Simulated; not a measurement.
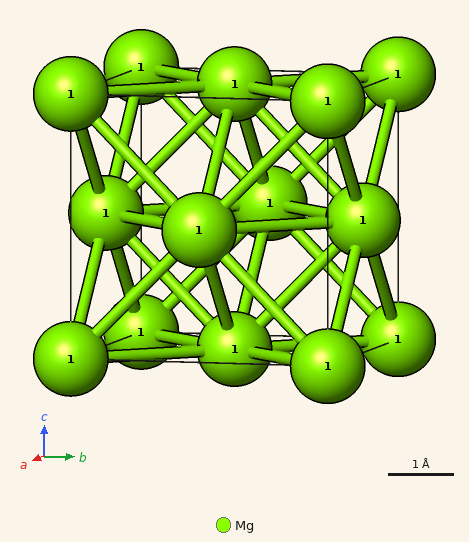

Figure 1. The structure as given in the input (ball-and-stick view of the cell 4 times as large as that of the calculation, set on its symmetry axes, seen slightly off an axis; atoms are numbered from 1 in the order of the input). An atom can appear more than once, as a periodic image.

## Single-point calculation, with input and output: Mg

System: Mg (Fm-3m, 1 atom in the cell).
Method: DFT, LDA, paw_fr, spin-orbit coupling.

The run did not end well. Figures and captions count atoms from 1; the log counts them from 0 in places.

**The program's output**
```
the run goes by scf.lower_state_search full: where its kind and settings allow, a search for a lower-energy state can add stability tests and further SCF calculations, which can take many times as long as the SCF (see the manual's entry of the key); standard usually adds fewer, off none
Engine: dft, aarch64-unknown-linux-gnu
Pseudopotentials: kind: paw_fr
Pseudopotential: Mg, paw_fr, valence charge 10, recommended cutoff 420 eV (normal), Mg.paw#standard-fr
Functional definition: SPW92
  exchange = slater_x
  correlation = pw_c
non-collinear run that drives no moment, with spin-orbit: no starting moment large enough to seed its density (crystal.atoms[].spin), no starting occupations that ask for one, no magnetisation constraint and no magnetic field, so the semilocal B_xc is pinned to zero
Crystal: 1 atoms, lattice volume = 17.422 Å³
Basis set: ecut = 420 eV, 331 PW (Γ)
Bands: 18, of which v1, the nominal top of the filled ones, is band 10 counted from 1 (9 counted from 0)
Symmetry: 48 space group operations + 48 with time reversal
Magnetic group: BNS 225.117 (UNI 1619), of the structure as read, at distance tolerance 2.6e-5 Å
k-points: 145 of 4096
Projection manifold: j_resolved (fully-relativistic pseudo-atomic orbitals)
Non-local potential: Mg, projectors of the file, l = 0: 3, l = 1: 4, l = 2: 2
PAW form: soft (Blöchl's): semilocal exchange-correlation on the pseudo side does not see the compensation charge
PAW frozen core: Mg, regenerated for the run's functional, and the local potential with it (the file was generated under x = pbe(κ = 0.804, μ = 0.2195149727645171), c = pbe(β = 0.06672455060314922))
PAW one-centre angular grid: Mg, 110 points (default); XC on 64 Gauss nodes
Initial density: superposition of atomic densities (chi_scale 0.1, normalization cell)
Initial wavefunctions: pseudopotential atomic-orbital guess
Functional: x = slater, c = lda
spin=Noncollinear: local-Kerker preconditioning applied to the charge; magnetization (m_x, m_y, m_z) channels mix plain (no charge-response kernel on spin).
SCF iter   1: F=—  HF=-1901.505498 eV  |F-HF|=—  |Δ(HF+E_count)|=         —  Δρ=1.66e-2  dr2=5.03e-2  dr2_m=0.00e0 (ungated)  ethr=3.10e-3  |M|=0.00e0 ∫|m|=0.00e0 μB  |m|>n=0.0e0 m-floor=0.0e0 τ_xc=0.0e0  β_m=0.30  ⟨swp⟩=5.4  Hψ=6559  notcnv=0  defer=18
SCF iter   2: F=—  HF=-1901.492920 eV  |F-HF|=—  |Δ(HF+E_count)|=   1.26e-2  Δρ=1.26e-2  dr2=3.06e-2  dr2_m=0.00e0 (ungated)  ethr=5.03e-4  |M|=0.00e0 ∫|m|=0.00e0 μB  |m|>n=0.0e0 m-floor=0.0e0 τ_xc=0.0e0  β_m=0.65  ⟨swp⟩=1.8  Hψ=2061  notcnv=0  defer=244
SCF iter   3: F=—  HF=-1901.475844 eV  |F-HF|=—  |Δ(HF+E_count)|=   1.71e-2  Δρ=1.75e-3  dr2=3.07e-4  dr2_m=0.00e0 (ungated)  ethr=3.06e-4  |M|=0.00e0 ∫|m|=0.00e0 μB  |m|>n=0.0e0 m-floor=0.0e0 τ_xc=0.0e0  β_m=0.77  ⟨swp⟩=3.0  Hψ=2063  notcnv=0  defer=338
SCF iter   4: F=—  HF=-1901.475830 eV  |F-HF|=—  |Δ(HF+E_count)|=   1.42e-5  Δρ=2.32e-4  dr2=4.43e-6  dr2_m=0.00e0 (ungated)  ethr=3.07e-6  |M|=0.00e0 ∫|m|=0.00e0 μB  |m|>n=0.0e0 m-floor=0.0e0 τ_xc=0.0e0  β_m=0.89  ⟨swp⟩=2.0  Hψ=1281  notcnv=0  defer=374
SCF iter   5: F=—  HF=-1901.475831 eV  |F-HF|=—  |Δ(HF+E_count)|=   3.14e-7  Δρ=6.75e-5  dr2=1.98e-7  dr2_m=0.00e0 (ungated)  ethr=4.43e-8  |M|=0.00e0 ∫|m|=0.00e0 μB  |m|>n=0.0e0 m-floor=0.0e0 τ_xc=0.0e0  β_m=0.80  ⟨swp⟩=2.0  Hψ=1702  notcnv=0  defer=374
SCF iter   6: F=-1901.475830 eV  HF=-1901.475830 eV  |F-HF|=2.80e-9  |Δ(HF+E_count)|=   1.60e-7  Δρ=8.71e-6  dr2=6.26e-9  dr2_m=0.00e0 (ungated)  ethr=1.00e-9  |M|=0.00e0 ∫|m|=0.00e0 μB  |m|>n=0.0e0 m-floor=0.0e0 τ_xc=0.0e0  ⟨swp⟩=7.9  Hψ=6056  notcnv=0
SCF 1 converged in 6 iterations: F = -1901.475830 eV  dr2 = 6.26e-9
  greatest PAW one-centre occupation: 1.000 electrons in one spin orbital (limit 2), on the Mg atom at site 0 (counted from 0), in its partial waves of l = 1
Symmetry: 1 space group operations
k-points: 4096
Projection manifold: j_resolved (fully-relativistic pseudo-atomic orbitals)
Initial density: read from a saved state, or passed on in memory by an earlier SCF of this step, an earlier step, the calling program or the single point that the run made first
spin=Noncollinear: local-Kerker preconditioning applied to the charge; magnetization (m_x, m_y, m_z) channels mix plain (no charge-response kernel on spin).
iter 1 solved again at ethr=2.07e-8 eV; its pass at ethr=3.10e-3 eV (dr2=2.07e-6 eV) is discarded
SCF iter   1: F=—  HF=-1901.475830 eV  |F-HF|=—  |Δ(HF+E_count)|=         —  Δρ=8.72e-6  dr2=6.31e-9  dr2_m=1.69e-16 (ungated)  ethr=2.07e-8  |M|=2.98e-8 ∫|m|=3.42e-8 μB  |m|>n=0.0e0 m-floor=0.0e0 τ_xc=0.0e0  β_m=0.30  ⟨swp⟩=3.8  Hψ=585564  notcnv=0
SCF iter   2: F=-1901.475830 eV  HF=-1901.475830 eV  |F-HF|=1.52e-9  |Δ(HF+E_count)|=   3.06e-9  Δρ=6.48e-6  dr2=3.61e-9  dr2_m=1.56e-17 (ungated)  ethr=6.31e-11  |M|=2.05e-11 ∫|m|=1.34e-9 μB  |m|>n=0.0e0 m-floor=0.0e0 τ_xc=0.0e0  ⟨swp⟩=2.2  Hψ=128258  notcnv=0
SCF 2 converged in 2 iterations: F = -1901.475830 eV  dr2 = 3.61e-9
```

This output came from the following input.

**The input**
```yaml
crystal:
  lattice:
    - [0.0, 2.0575838848, 2.0575838848]
    - [2.0575838848, 0.0, 2.0575838848]
    - [2.0575838848, 2.0575838848, 0.0]
  atoms:
    - { symbol: Mg, position: [0.0, 0.0, 0.0] }
kpoints:
  mp_grid: { grid: [16, 16, 16] }
scf:
  occupations: { method: fermi_dirac, width: 0.05 }
  mixing: { preconditioner: local_kerker }
  lower_state_search: full
hamiltonian:
  xc: lda
  pseudopotentials: { kind: paw_fr }
output:
  forces: true
  stress: true
  eigenvalues: true
magnetization:
  noncollinear: true
  spin_orbit: true
```

Launch command:
```bash
dft run input.yaml --threads 1 --pin off --max-ram 2048MiB --backend cpu --events-out ev --progress --plain --runs-dir out
```

**What the run reported**

```csv
quantity,value
outcome,stopped at the time limit
space group (tolerance 0.01 Å),Fm-3m (225)
hardware,"1 thread of Arm Neoverse V2, 112 GiB of memory available, shared host"
wall time,2.2 min
peak memory,1.9 GiB
```

Settings chosen away from the usual ones: scf.mixing.preconditioner = "local_kerker", scf.lower_state_search = "full", hamiltonian.pseudopotentials = {"kind": "paw_fr"}, magnetization = {"noncollinear": true, "spin_orbit": true}. The run was cut off by its time limit, so the output is incomplete. Warnings of the run: Warning: RAYON_NUM_THREADS.
